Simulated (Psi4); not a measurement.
**Single-point calculation of Si2H6O7**

The run: single-point calculation of Si2H6O7. Method and program: MP2/def2-SVP, RHF (Psi4 1.11).

The geometry comes from this level: PBE0-D4/def2-TZVP.

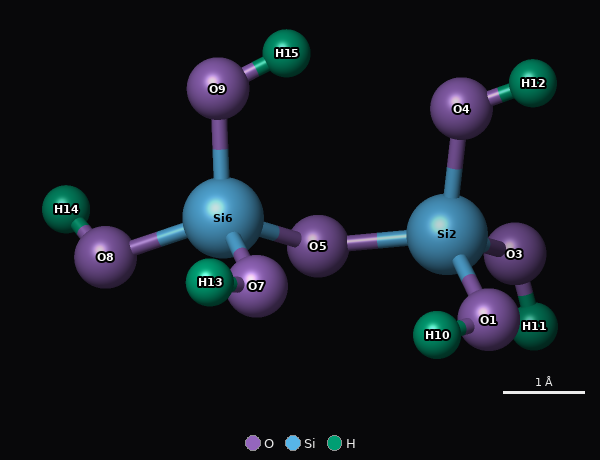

Figure 1. The structure as given in the input (ball-and-stick view, seen at a tilt; atoms are numbered from 1 in the order of the input).

The input (calc.in)
```
memory 1600 MB

molecule molecule1 {
  0 1
  O
  Si 1 r2
  O 2 r3 1 a3
  O 2 r4 3 a4 1 d4
  O 2 r5 3 a5 1 d5
  Si 5 r6 2 a6 3 d6
  O 6 r7 5 a7 2 d7
  O 6 r8 5 a8 2 d8
  O 6 r9 8 a9 7 d9
  H 1 r10 2 a10 3 d10
  H 3 r11 2 a11 5 d11
  H 4 r12 2 a12 3 d12
  H 7 r13 6 a13 8 d13
  H 8 r14 6 a14 5 d14
  H 9 r15 6 a15 8 d15

  r2 = 1.629666
  r3 = 1.621604
  a3 = 108.13717
  r4 = 1.63992
  a4 = 108.38381
  d4 = 123.68421
  r5 = 1.627753
  a5 = 113.43549
  d5 = -122.27306
  r6 = 1.627736
  a6 = 128.21607
  d6 = -171.23982
  r7 = 1.63993
  a7 = 103.25659
  d7 = -54.12724
  r8 = 1.621605
  a8 = 113.43591
  d8 = -171.20844
  r9 = 1.629673
  a9 = 108.13706
  d9 = -123.68109
  r10 = 0.963238
  a10 = 114.0452
  d10 = -156.23524
  r11 = 0.958188
  a11 = 116.75151
  d11 = -86.51047
  r12 = 0.958027
  a12 = 117.54624
  d12 = -58.15522
  r13 = 0.958017
  a13 = 117.54783
  d13 = -58.14629
  r14 = 0.958184
  a14 = 116.75369
  d14 = -86.51247
  r15 = 0.963222
  a15 = 114.04766
  d15 = -156.23264
  symmetry c1
}

set basis def2-SVP
set num_frozen_docc 17

energy('mp2')
```

Machine: 1 thread of Intel Xeon (Granite Rapids), 64 GiB of memory available, shared host.

Command:
```bash
psi4 -i calc.in -o calc.out -n 1
```

What the program printed
```
Psi4 1.11 release

    SCF Algorithm Type (re)set to DF.

   => Loading Basis Set <=

    Name: DEF2-SVP
    Role: ORBITAL
    Keyword: BASIS

         ---------------------------------------------------------
                                   SCF
                              RHF Reference
                        1 Threads,   1525 MiB Core
         ---------------------------------------------------------

  ==> Geometry <==

    Molecular point group: c1
    Full point group: C1

    Geometry (in Angstrom), charge = 0, multiplicity = 1:

       Center              X                  Y                   Z               Mass
    ------------   -----------------  -----------------  -----------------  -----------------
         O           -0.698327197749    -1.277022210320    -1.810797860601    15.994914619570
         SI          -0.698327197749    -1.277022210320    -0.181131860601    27.976926534650
         O           -0.698327197749    -2.818055167616     0.323662114547    15.994914619570
         O           -1.993274539075    -0.516841169531     0.478090237645    15.994914619570
         O            0.564427113473    -0.413563850272     0.375169351838    15.994914619570
         SI           0.816555805657     1.190377355143     0.259721450829    27.976926534650
         O            0.681668869974     1.477405731717    -1.349250466429    15.994914619570
         O            2.297278979435     1.646575298780     0.738203524562    15.994914619570
         O           -0.277824606120     1.992639538657     1.162240697245    15.994914619570
         H           -0.343842719993    -0.471957607536    -2.203276121168     1.007825032230
         H           -0.198272881995    -3.444056929980    -0.201877339877     1.007825032230
         H           -2.860934335638    -0.878137750572     0.292491232568     1.007825032230
         H            0.815200896227     2.376588329217    -1.651635033838     1.007825032230
         H            2.413743094011     1.821193783260     1.673115858821     1.007825032230
         H           -1.133907153088     1.555176959149     1.221787196652     1.007825032230

  Running in c1 symmetry.

  Rotational constants: A =      0.07159  B =      0.02631  C =      0.02526 [cm^-1]
  Rotational constants: A =   2146.26258  B =    788.66398  C =    757.23313 [MHz]
  Nuclear repulsion =  750.321807775391449

  Charge       = 0
  Multiplicity = 1
  Electrons    = 90
  Nalpha       = 45
  Nbeta        = 45

  ==> Algorithm <==

  SCF Algorithm Type is DF.
  DIIS enabled.
  MOM disabled.
  Fractional occupation disabled.
  Guess Type is SAD.
  Energy threshold   = 1.00e-08
  Density threshold  = 1.00e-08
  Integral threshold = 1.00e-12

  ==> Primary Basis <==

  Basis Set: DEF2-SVP
    Blend: DEF2-SVP
    Number of shells: 76
    Number of basis functions: 164
    Number of Cartesian functions: 173
    Spherical Harmonics?: true
    Max angular momentum: 2

   => Loading Basis Set <=

    Name: (DEF2-SVP AUX)
    Role: JKFIT
    Keyword: DF_BASIS_SCF

  ==> Integral Setup <==

  DFHelper Memory: AOs need 0.173 GiB; user supplied 1.118 GiB.
  SCF_SUBTYPE=INCORE selected. In-core MEM_DF algorithm will be used.
  Using in-core AOs.

  ==> MemDFJK: Density-Fitted J/K Matrices <==

    J tasked:                   Yes
    K tasked:                   Yes
    wK tasked:                   No
    Memory [MiB]:              1144
    Algorithm:                 Core
    Schwarz Cutoff:           1E-12
    Mask sparsity (%):      10.7823
    Fitting Condition:        1E-10

   => Auxiliary Basis Set <=

  Basis Set: (DEF2-SVP AUX)
    Blend: DEF2-UNIVERSAL-JKFIT
    Number of shells: 287
    Number of basis functions: 903
    Number of Cartesian functions: 1081
    Spherical Harmonics?: true
    Max angular momentum: 4

  Minimum eigenvalue in the overlap matrix is 9.8527475677E-03.
  Reciprocal condition number of the overlap matrix is 2.0376003314E-03.
    Using symmetric orthogonalization.

  ==> Pre-Iterations <==

  SCF Guess: Superposition of Atomic Densities via on-the-fly atomic UHF (no occupation information).

   -------------------------
    Irrep   Nso     Nmo
   -------------------------
     A        164     164
   -------------------------
    Total     164     164
   -------------------------

  ==> Iterations <==

                           Total Energy        Delta E     RMS |[F,P]|

   @DF-RHF iter SAD: -1103.43284435315468   -1.10343e+03   0.00000e+00
   @DF-RHF iter   1: -1104.86057300691982   -1.42773e+00   5.85594e-03 DIIS/ADIIS
   @DF-RHF iter   2: -1105.12755985954618   -2.66987e-01   3.26060e-03 DIIS/ADIIS
   @DF-RHF iter   3: -1105.22690148282891   -9.93416e-02   3.04604e-04 DIIS/ADIIS
   @DF-RHF iter   4: -1105.22863862431086   -1.73714e-03   5.49978e-05 DIIS
   @DF-RHF iter   5: -1105.22869881716952   -6.01929e-05   1.81801e-05 DIIS
   @DF-RHF iter   6: -1105.22870469013037   -5.87296e-06   7.13355e-06 DIIS
   @DF-RHF iter   7: -1105.22870559215539   -9.02025e-07   1.30501e-06 DIIS
   @DF-RHF iter   8: -1105.22870564111895   -4.89636e-08   3.68323e-07 DIIS
   @DF-RHF iter   9: -1105.22870564479331   -3.67436e-09   1.16328e-07 DIIS
   @DF-RHF iter  10: -1105.22870564505865   -2.65345e-10   4.25208e-08 DIIS
   @DF-RHF iter  11: -1105.22870564509731   -3.86535e-11   7.77063e-09 DIIS
  Energy and wave function converged.

  ==> Post-Iterations <==

    Orbital Energies [Eh]
    ---------------------

    Doubly Occupied:

       1A    -68.842488     2A    -68.842478     3A    -20.565058
       4A    -20.565044     5A    -20.556442     6A    -20.556423
       7A    -20.551799     8A    -20.551777     9A    -20.551045
      10A     -6.197778    11A     -6.197768    12A     -4.311067
      13A     -4.310985    14A     -4.310593    15A     -4.310565
      16A     -4.310470    17A     -4.310457    18A     -1.378248
      19A     -1.356004    20A     -1.326255    21A     -1.323727
      22A     -1.317554    23A     -1.316350    24A     -1.308836
      25A     -0.807009    26A     -0.769455    27A     -0.730293
      28A     -0.717222    29A     -0.709918    30A     -0.708959
      31A     -0.692635    32A     -0.608169    33A     -0.600642
      34A     -0.588136    35A     -0.571637    36A     -0.563338
      37A     -0.561092    38A     -0.550979    39A     -0.542834
      40A     -0.535948    41A     -0.521406    42A     -0.517112
      43A     -0.515621    44A     -0.502151    45A     -0.496852

    Virtual:

      46A      0.150904    47A      0.180540    48A      0.200606
      49A      0.204542    50A      0.248289    51A      0.250230
      52A      0.282313    53A      0.320310    54A      0.328731
      55A      0.334782    56A      0.348706    57A      0.351571
      58A      0.365020    59A      0.426929    60A      0.466826
      61A      0.530695    62A      0.579281    63A      0.597201
      64A      0.621519    65A      0.630196    66A      0.655852
      67A      0.675024    68A      0.694233    69A      0.716300
      70A      0.772685    71A      0.801860    72A      0.873654
      73A      0.880273    74A      0.896573    75A      0.906496
      76A      0.941014    77A      0.951015    78A      1.038465
      79A      1.062323    80A      1.069112    81A      1.081775
      82A      1.119614    83A      1.158941    84A      1.178536
      85A      1.240893    86A      1.252990    87A      1.271685
      88A      1.275389    89A      1.296064    90A      1.310563
      91A      1.319475    92A      1.342898    93A      1.365798
      94A      1.379605    95A      1.386193    96A      1.416689
      97A      1.451080    98A      1.454716    99A      1.473667
     100A      1.492460   101A      1.499349   102A      1.539534
     103A      1.554233   104A      1.597777   105A      1.604731
     106A      1.623482   107A      1.627415   108A      1.652381
     109A      1.713839   110A      1.715767   111A      1.720523
     112A      1.740051   113A      1.755235   114A      1.762539
     115A      1.789833   116A      1.801567   117A      1.826504
     118A      1.957858   119A      1.962647   120A      2.000303
     121A      2.010531   122A      2.014833   123A      2.030281
     124A      2.550301   125A      2.554499   126A      2.562817
     127A      2.563916   128A      2.568866   129A      2.572925
     130A      2.955271   131A      2.968015   132A      2.977370
     133A      3.007165   134A      3.065532   135A      3.079421
     136A      3.140486   137A      3.190881   138A      3.212355
     139A      3.215264   140A      3.223608   141A      3.253435
     142A      3.272893   143A      3.316347   144A      3.318266
     145A      3.325271   146A      3.329847   147A      3.342964
     148A      3.347899   149A      3.366462   150A      3.368539
     151A      3.408000   152A      3.458440   153A      3.573142
     154A      3.589034   155A      3.604615   156A      3.607648
     157A      3.622997   158A      3.635759   159A      4.081416
     160A      4.088503   161A      4.112933   162A      4.116961
     163A      4.132950   164A      4.147800

    Final Occupation by Irrep:
              A
    DOCC [    45 ]
    NA   [    45 ]
    NB   [    45 ]

  @DF-RHF Final Energy: -1105.22870564509731

   => Energetics <=

    Nuclear Repulsion Energy =            750.3218077753914486
    One-Electron Energy =               -3027.1397827582868558
    Two-Electron Energy =                1171.5892693377982141
    Total Energy =                      -1105.2287056450973068

Computation Completed

Properties will be evaluated at   0.000000,   0.000000,   0.000000 [a0]

Properties computed using the SCF density matrix

 Multipole Moments:

 ------------------------------------------------------------------------------------
     Multipole            Electronic (a.u.)      Nuclear  (a.u.)        Total (a.u.)
 ------------------------------------------------------------------------------------

 L = 1.  Multiply by 2.5417464519 to convert [e a0] to [Debye]
 Dipole X            :          0.8396457           -1.2242425           -0.3845968
 Dipole Y            :         -0.6152735            0.8974010            0.2821276
 Dipole Z            :          0.5581065           -0.8137145           -0.2556080
 Magnitude           :                                                    0.5411525

 ------------------------------------------------------------------------------------

	total time  =          3 seconds =       0.05 minutes

  //>>>>>>>>>>>>>>>>>>>>>>>>>>>>>>>>>>>//
  //               DFMP2               //
  //<<<<<<<<<<<<<<<<<<<<<<<<<<<<<<<<<<<//

   => Loading Basis Set <=

    Name: (DEF2-SVP AUX)
    Role: RIFIT
    Keyword: DF_BASIS_MP2

	 --------------------------------------------------------
	                          DF-MP2
	      2nd-Order Density-Fitted Moller-Plesset Theory
	              RMP2 Wavefunction,   1 Threads

	 --------------------------------------------------------

   => Auxiliary Basis Set <=

  Basis Set: (DEF2-SVP AUX)
    Blend: DEF2-SVP-RI
    Number of shells: 188
    Number of basis functions: 544
    Number of Cartesian functions: 621
    Spherical Harmonics?: true
    Max angular momentum: 3

	 --------------------------------------------------------
	                 NBF =   164, NAUX =   544
	 --------------------------------------------------------
	   CLASS    FOCC     OCC    AOCC    AVIR     VIR    FVIR
	   PAIRS      17      45      28     119     119       0
	 --------------------------------------------------------

	-----------------------------------------------------------
	 ==================> DF-MP2 Energies <====================
	-----------------------------------------------------------
	 Reference Energy          =   -1105.2287056450973068 [Eh]
	 Singles Energy            =      -0.0000000000000000 [Eh]
	 Same-Spin Energy          =      -0.3971864106731703 [Eh]
	 Opposite-Spin Energy      =      -1.0708865760834603 [Eh]
	 Correlation Energy        =      -1.4680729867566307 [Eh]
	 Total Energy              =   -1106.6967786318539311 [Eh]
	-----------------------------------------------------------
	 ================> DF-SCS-MP2 Energies <==================
	-----------------------------------------------------------
	 SCS Same-Spin Scale       =       0.3333333333333333 [-]
	 SCS Opposite-Spin Scale   =       1.2000000000000000 [-]
	 SCS Same-Spin Energy      =      -0.1323954702243901 [Eh]
	 SCS Opposite-Spin Energy  =      -1.2850638913001522 [Eh]
	 SCS Correlation Energy    =      -1.4174593615245423 [Eh]
	 SCS Total Energy          =   -1106.6461650066219136 [Eh]
	-----------------------------------------------------------

	total time  =          1 seconds =       0.02 minutes

    Psi4 run time: 0:00:04.05
```

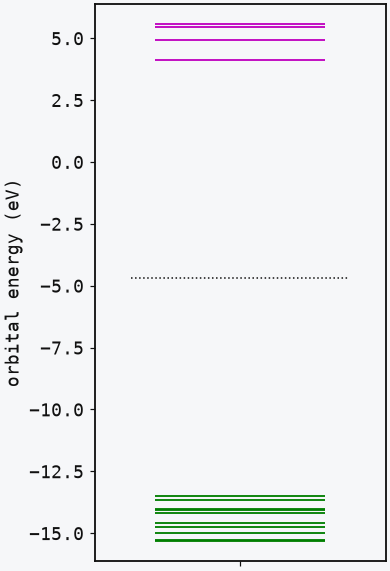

Figure 2. Orbital energies near the frontier (SCF reference); the dotted line parts filled from empty levels, and levels within 0.02 eV of each other stand side by side. Highest filled −13.52 eV, lowest empty 4.11 eV, 17.63 eV apart.

Key numbers

```csv
quantity,value
outcome,converged
total energy,−1106.696779 hartree
SCF energy,−1105.228706 hartree
MP2 energy,−1106.696779 hartree
correlation energy,−1.468073 hartree
basis functions,164
HOMO of the SCF reference,−13.52 eV
LUMO of the SCF reference,4.11 eV
wall time,5.1 s
peak memory,0.42 GiB
```
